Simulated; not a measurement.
**Computed against measured: dipole moment**

8 molecules with oxygen; the dipole moment in D, computed less measured. Shapes, held fixed at every level: PBE0-D4/def2-TZVP. No vibrational averaging. Dipoles are compared by magnitude; molecules under 1 D, whose direction can flip, are left out. Programs: an electronic-structure code. Measured values: NIST CCCBDB.

Levels: A = PBE-D4/def2-TZVPP; B = r2SCAN-D4/def2-TZVPP; C = B3LYP-D4/def2-TZVPP; D = wB97M-V/def2-TZVPP.

| molecule | measured | A | B | C | D |
| --- | --- | --- | --- | --- | --- |
| H2CO (formaldehyde) | 2.33 | -0.21 | -0.10 | -0.02 | 0.00 |
| C2H3ClO (acetyl chloride) | 2.72 | -0.05 | +0.08 | +0.06 | +0.06 |
| C2H4O (oxirane) | 1.89 | -0.19 | -0.11 | -0.02 | -0.01 |
| C3H4O2 (2-oxetanone) | 4.18 | -0.19 | -0.03 | +0.05 | +0.07 |
| C2H6OS (dimethyl sulfoxide) | 3.96 | -0.27 | -0.12 | -0.03 | +0.03 |
| C3H6O (SMILES CC(C)=O) | 2.88 | -0.02 | +0.09 | +0.11 | +0.11 |
| C3H6O (propylene oxide) | 2.01 | -0.25 | -0.16 | -0.09 | -0.08 |
| C2H6O2S (dimethyl sulfone) | 4.49 | -0.28 | -0.13 | -0.02 | +0.02 |

Problem. Which level does best on this set, which worst, and which err to one side?

Solution. 
```
               level                    kind  mean error  mean absolute error               worst case
   PBE-D4/def2-TZVPP                     GGA      -0.182                0.182                  C2H6O2S
r2SCAN-D4/def2-TZVPP                meta-GGA      -0.060                0.103  C3H6O (propylene oxide)
 B3LYP-D4/def2-TZVPP           global hybrid      +0.005                0.050          C3H6O (acetone)
  wB97M-V/def2-TZVPP  range-separated hybrid      +0.025                0.048          C3H6O (acetone)
```

On this set wB97M-V/def2-TZVPP has the smallest mean absolute error and PBE-D4/def2-TZVPP the largest. PBE-D4/def2-TZVPP is too low in 8 of 8; r2SCAN-D4/def2-TZVPP is too low in 6 of 8. The smallest two are near a tie. The set is small.

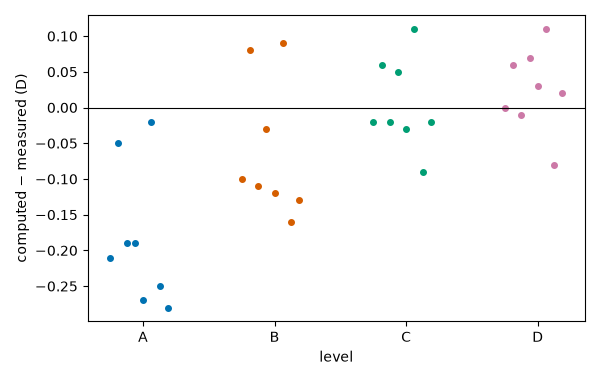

Errors of each level, one point a molecule.

Wall time of the runs with 4 to 11 atoms in the input: PBE-D4/def2-TZVPP single point (8 runs), 0.4 to 4.4 s each; B3LYP-D4/def2-TZVPP single point (8 runs), 0.5 to 7 s each; r2SCAN-D4/def2-TZVPP single point (8 runs), 0.75 to 8.5 s each; wB97M-V/def2-TZVPP single point (8 runs), 1.2 to 19 s each; PBE0-D4/def2-TZVP vibrational analysis (8 runs), 4 s to 3.2 min each. They ran on 2 to 4 threads of Arm Neoverse V1 (where recorded). The times give a sense of scale, and aren't a controlled comparison. Some hosts were shared with other jobs. The program was a development build.
